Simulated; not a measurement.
# Calculations on CH5N and related structures

Part 1: Relaxation

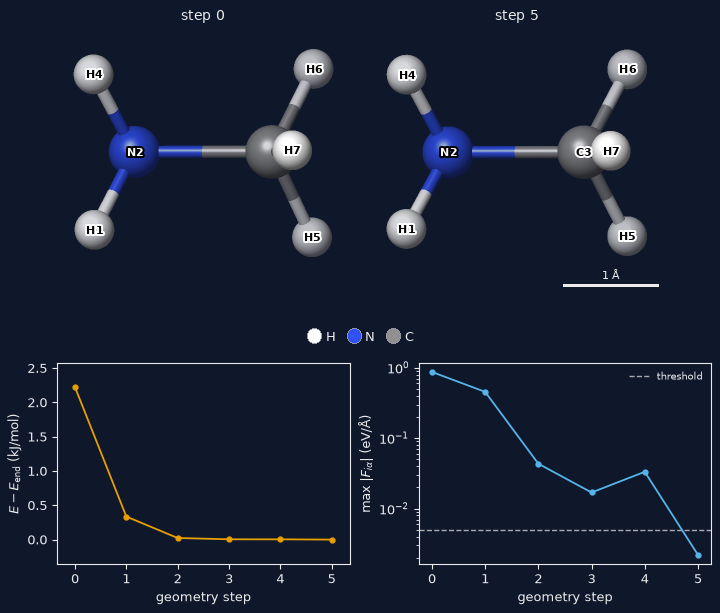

First and last geometry of a relaxation of CH$_{5}$N, with the history of the run. A ball-and-stick model, seen face on.



Level of theory: RKS PBE0-D4/def2-TZVP.

Input file:
```yaml
crystal:
  periodic: [false, false, false]
  atoms:
    - {symbol: H, position_ang: [-0.141918, 1.126652, 1.049985]}
    - {symbol: N, position_ang: [-0.224002, 0.799803, 0.089948]}
    - {symbol: C, position_ang: [1.116786, 0.642498, -0.491665]}
    - {symbol: H, position_ang: [-0.747163, 1.505550, -0.422040]}
    - {symbol: H, position_ang: [1.651149, -0.100840, 0.097836]}
    - {symbol: H, position_ang: [1.008325, 0.275849, -1.511249]}
    - {symbol: H, position_ang: [1.666413, 1.584797, -0.488508]}
basis:
  gaussian: {orbitals: def2-TZVP}
hamiltonian: {xc: pbe0, dispersion: d4}
relax: {f_tol: 0.005, max_steps: 200}
```

Q: Did the run converge, and what did it change?

A: It converged. After 5 geometry steps the energy has fallen by 2.22 kJ/mol. Largest force component: 0.87 eV/Å at the start, 0.0022 eV/Å at the end. H7 moves most after the best rigid fit: 0.048 Å. By element the largest moves are H 0.048 Å, C 0.023 Å, N 0.007 Å. Near-neighbour distances that change, for instance: N2–C3 1.470 → 1.453 Å, C3–H7 1.091 → 1.100 Å, H1–N2 1.017 → 1.012 Å. Among the angles between lasting bonds that change: N2–C3–H7 111.5° → 115.4°, H5–C3–H7 109.9° → 107.7°, H5–C3–H6 109.0° → 106.9°.

Part 2: Relaxation

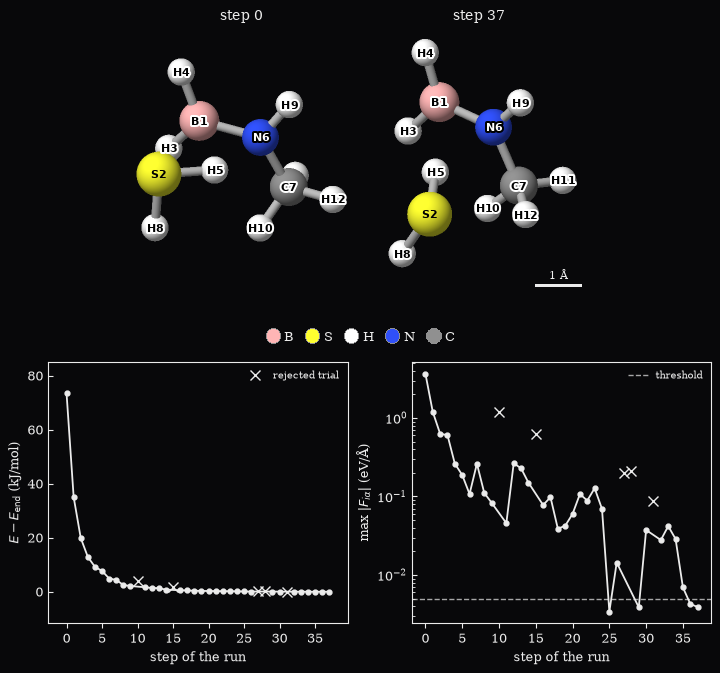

First and last geometry of a relaxation of CH8BNS (started from a transition state, displaced along its imaginary mode), with the history of the run. Style: ball-and-stick. Shown at a tilt.

Theory: RKS PBE0-D4/def2-TZVP. Set-up: force threshold 0.005 eV/Å; at most 200 steps.

Did the run converge, and what did it change?

Answer. It converged. After 32 accepted moves (37 points after the start) the energy has fallen by 73.4 kJ/mol. The largest force component goes from 3.7 to 0.0039 eV/Å. The line search rejected the trial steps at points 10, 15, 27, 28, 31 of the run, counted from 0. The forces were under the threshold at step 25 (counted from 0), but the run went on from there. The atom that moves furthest after the best rigid fit is S2 (1.44 Å). By element the largest moves are S 1.44 Å, H 1.12 Å, B 0.69 Å, N 0.41 Å, C 0.15 Å. Near-neighbour distances that change, for instance: B1–S2 2.455 → 4.190 Å, S2–H5 1.244 → 1.345 Å, B1–N6 1.410 → 1.385 Å, B1–H3 1.214 → 1.198 Å. Bond angles that change, for instance: B1–N6–C7 122.0° → 127.0°, H3–B1–H4 118.0° → 122.4°. Among other motions, groups turn about N6–C7 by about 35°. The run took of the order of 5 core-minutes on a shared host.

Part 3: Reaction

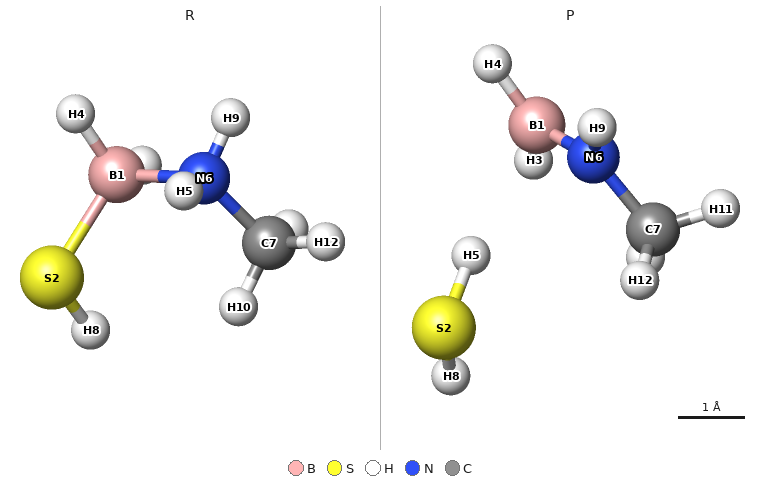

Reactant (R) and product (P) of one elementary step of CH₈BNS. A ball-and-stick model, seen face on.

Stationary points at PBE0-D4/def2-TZVP, single-point energies with PBE0-D4, r2SCAN0-D4, B97M-V, B2PLYP, CAM-B3LYP-D4, PBE-QIDH (def2-TZVPP where no basis is named). The energies are electronic, without zero-point or thermal terms, and both ends are the minima reached downhill from the saddle, with any fragments still in contact.

R:
```xyz
12

B    -1.1164   -0.5864    0.1142
S    -0.3495   -1.7534    1.3907
H    -1.1059   -1.0048   -1.0186
H    -2.2076   -0.2500    0.5116
H    -0.1815    1.1214    1.0495
N    -0.2448    0.7939    0.0883
C     1.1058    0.6707   -0.4786
H     0.5780   -2.3479    0.6237
H    -0.7797    1.4871   -0.4287
H     1.6520   -0.0599    0.1160
H     1.0178    0.3028   -1.4997
H     1.6318    1.6264   -0.4684
```

P:
```xyz
12

B    -1.4382   -0.1758   -0.8575
S     0.5175   -0.9799    2.7595
H    -1.1084   -1.1455   -1.4793
H    -2.5763    0.0347   -0.5534
H    -0.2135   -0.6038    1.6952
N    -0.4655    0.7274   -0.4630
C     0.9512    0.6611   -0.7468
H     1.0968   -1.9783    2.0756
H    -0.7387    1.5523    0.0498
H     1.1561   -0.2473   -1.3130
H     1.2784    1.5186   -1.3417
H     1.5406    0.6364    0.1746
```

Q: Predict the saddle point between them and the barrier.

A: Counted by bonded pieces, R holds CH₈BNS and P holds CH₆BN + H₂S. From R over the saddle to P, a bond forms: S2–H5 (2.90 → 1.49 → 1.34 Å). Bonds break: B1–S2 (1.89 → 2.21 → 4.19 Å), H5–N6 (1.02 → 1.54 → 2.55 Å). The saddle has one imaginary mode, 936i cm⁻¹. With PBE0-D4 the barrier is 132.8 kJ/mol from R and 80.8 kJ/mol from P, and P lies 52.0 kJ/mol above R.

```
       level  barrier from R (kJ/mol)  barrier from P (kJ/mol)  P less R (kJ/mol)
     PBE0-D4                    132.8                     80.8               52.0
  r2SCAN0-D4                    138.5                     88.1               50.4
      B97M-V                    140.2                    101.0               39.2
      B2PLYP                    136.2                    105.5               30.6
CAM-B3LYP-D4                    139.1                    107.1               32.0
    PBE-QIDH                    143.6                     89.6               54.0
```

Saddle geometry:

```xyz
12

B    -1.1223   -0.4548   -0.1507
S    -0.5993   -1.3886    1.7776
H    -0.8224   -1.2778   -0.9698
H    -2.2819   -0.2131    0.0345
H    -0.0768   -0.0614    1.3513
N    -0.1846    0.7195    0.0279
C     1.0516    0.7706   -0.7296
H     0.5017   -2.0296    1.3530
H    -0.6396    1.6193    0.0832
H     1.6046   -0.1605   -0.5827
H     0.8839    0.8838   -1.8067
H     1.6852    1.5926   -0.3879
```

The saddle point in the same view, with dashed sticks for the bonds that form or break:

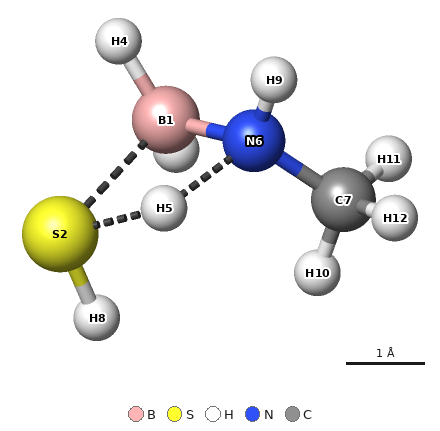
